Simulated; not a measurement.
BSiH$_{6}$OF: several calculations on one system

**1. Relaxation**

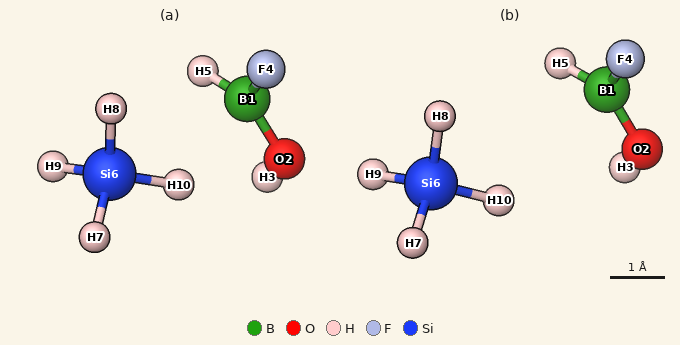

The structure of BSiH6OF before (left) and after (right) a relaxation, at one scale.

A ball-and-stick model, seen at a tilt.

The run was meant to prepare an end point of a later path (reaction) calculation, from a guessed geometry; whether the relaxed structure still is that end point isn't judged here.

Theory: RKS PBE0/6-31G*.

Input
```yaml
crystal:
  periodic: [false, false, false]
  atoms:
    - { symbol: B, position_ang: [-0.018873, -0.360591, 0.122142] }
    - { symbol: O, position_ang: [-0.06179, -0.964714, 1.359832] }
    - { symbol: H, position_ang: [-0.949547, -0.929241, 1.731891] }
    - { symbol: F, position_ang: [1.155966, -0.344214, -0.49184] }
    - { symbol: H, position_ang: [-0.986955, 0.066738, -0.437213] }
    - { symbol: Si, position_ang: [0.119247, 2.654757, 1.059517] }
    - { symbol: H, position_ang: [0.845679, 3.414197, 2.113237] }
    - { symbol: H, position_ang: [0.859977, 2.746422, -0.224203] }
    - { symbol: H, position_ang: [-1.247905, 3.217946, 0.882026] }
    - { symbol: H, position_ang: [0.009101, 1.253399, 1.492311] }
basis:
  gaussian: { orbitals: "6-31G*" }
hamiltonian:
  xc: pbe0
relax:
  f_tol: 0.03
  max_steps: 50
```

Command:
```bash
dft run input.yaml --threads 1 --pin off --max-ram 2048MiB --backend cpu --events-out ev --progress --plain --runs-dir out
```

Describe what moved and what it gained.

Answer. The atom that moves furthest after the best rigid fit is H10 (0.49 Å). Largest moves by element: H 0.49 Å, F 0.45 Å, B 0.44 Å, Si 0.42 Å, O 0.41 Å. Near-neighbour distances that change, for instance: B1–O2 1.378 → 1.350 Å, Si6–H10 1.471 → 1.489 Å. Over 6 geometry steps the energy falls by 0.220 eV. The largest force component goes from 0.94 to 0.028 eV/Å.

**2. Relaxation**

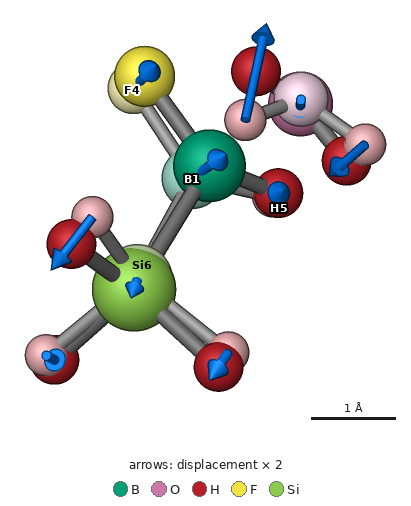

This is a relaxation of BSiH6OF. The starting structure is drawn faded, the final one solid; blue arrows show the displacements, 2 times their true length. The two geometries are superimposed by the best rigid fit.

A ball-and-stick model, seen from a free direction.

The run was meant to prepare an end point of a later path (reaction) calculation, from a guessed geometry; whether the relaxed structure still is that end point isn't judged here.

All numbers below come from an electronic-structure code, RKS PBE0/6-31G*. (no spin polarisation; force threshold 0.03 eV/Å; at most 50 steps)

Atoms of which element are displaced furthest, and by how much?

Hydrogen: up to 0.73 Å, against 0.47 Å for boron.

Describe the change and its energy.

After 13 accepted moves (14 points after the start) the energy has fallen by 28.2 kJ/mol. Largest force component: 0.85 eV/Å at the start, 0.027 eV/Å at the end. The line search rejected the trial step at point 10 of the run, counted from 0. The atom that moves furthest after the best rigid fit is an H atom (0.73 Å). Largest moves by element: H 0.73 Å, B 0.47 Å, O 0.46 Å, F 0.44 Å, Si 0.14 Å. Near-neighbour distances that change, for instance: B–O 2.601 → 1.781 Å, B–Si 1.978 → 2.055 Å, B–F 1.328 → 1.364 Å, H–O 0.984 → 0.971 Å. Among the angles between lasting bonds that change: H–B–Si 123.9° → 117.7°, F–B–Si 119.1° → 115.9°, H–O–H 104.5° → 106.9°.

**3. Path**

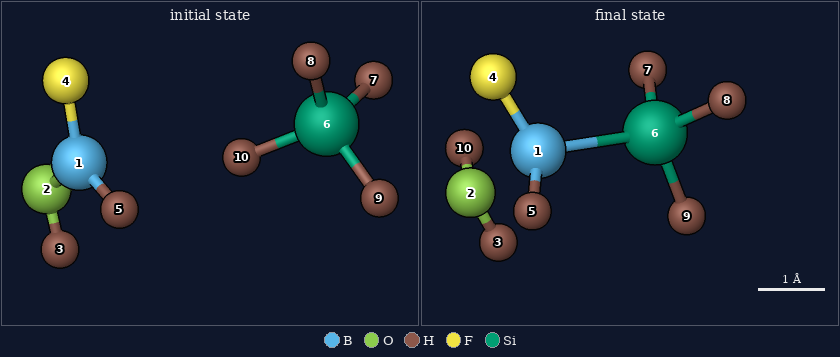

The two relaxed end points of a path for BSiH$_{6}$OF, made up at the start of BH₂OF and SiH4. The picture is a ball-and-stick view, seen from a free direction.

All numbers below come from an electronic-structure code, RKS PBE0/6-31G*.

Settings: 7 movable images; climbing image; force threshold 0.05 eV/Å; iteration limit 51.

Start:
```xyz
10

B    -0.0374   -0.7878    0.0159
O    -0.0803   -1.3509    1.2416
H    -0.9676   -1.3091    1.6170
F     1.1263   -0.7727   -0.6163
H    -0.9978   -0.3087   -0.5221
Si    0.1388    3.0593    1.1728
H     0.9047    3.8922    2.1380
H     0.8656    2.9908   -0.1226
H    -1.2077    3.6559    0.9579
H    -0.0197    1.6856    1.7255
```

End:
```xyz
10

B     0.1475    0.3972    0.0406
O    -0.3718   -0.4112    1.5401
H    -1.2141   -0.0369    1.8435
F     1.3944   -0.1389   -0.0949
H    -0.7166   -0.0243   -0.6917
Si    0.0779    2.3860    0.5520
H     0.9940    2.7068    1.6998
H     0.4206    3.3311   -0.5523
H    -1.2915    2.7717    1.0394
H     0.2846   -0.2268    2.2312
```

**What barrier does the band find between them, and by what path?**

Forward barrier 238.3 kJ/mol, backward barrier 93.7 kJ/mol, with image 4 at the top; the reaction energy is +144.6 kJ/mol. Breaking: B1–O2 (1.35 → 1.58 at the top → 1.78 Å), Si6–H10 (1.49 → 1.90 at the top → 3.11 Å). Forming: B1–Si6 (4.02 → 2.25 at the top → 2.05 Å), O2–H10 (3.08 → 1.20 at the top → 0.97 Å). The band converged in 23 iterations, with a climbing image at the top. At the top, the vibrational analysis gives one imaginary mode (1363i cm⁻¹), as a transition state must have.

Energies of the converged images:

| image | path (Å) | E (kJ/mol) |
| --- | --- | --- |
| 0 | 0.00 | 0.0 |
| 1 | 0.85 | 0.4 |
| 2 | 1.70 | 6.2 |
| 3 | 2.55 | 49.9 |
| 4 | 3.40 | 238.3 |
| 5 | 3.95 | 179.3 |
| 6 | 4.51 | 149.1 |
| 7 | 5.07 | 145.6 |
| 8 | 5.62 | 144.6 |

The geometry at the top of the path:

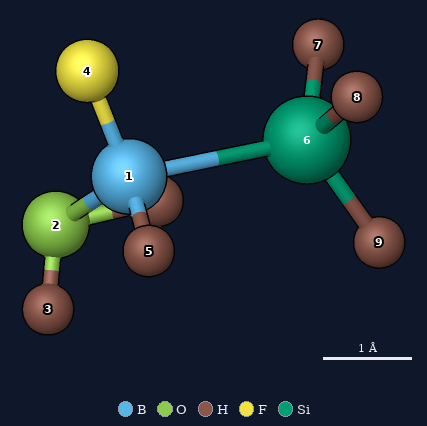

Limits of the set-up: the start holds two separate molecules, 3.0 Å apart at their closest, whose relative position is a soft coordinate and is computed without a dispersion correction.

Cost: 7.8 min on 1 thread of Arm Neoverse V2 (shared host), peak memory 0.17 GiB.
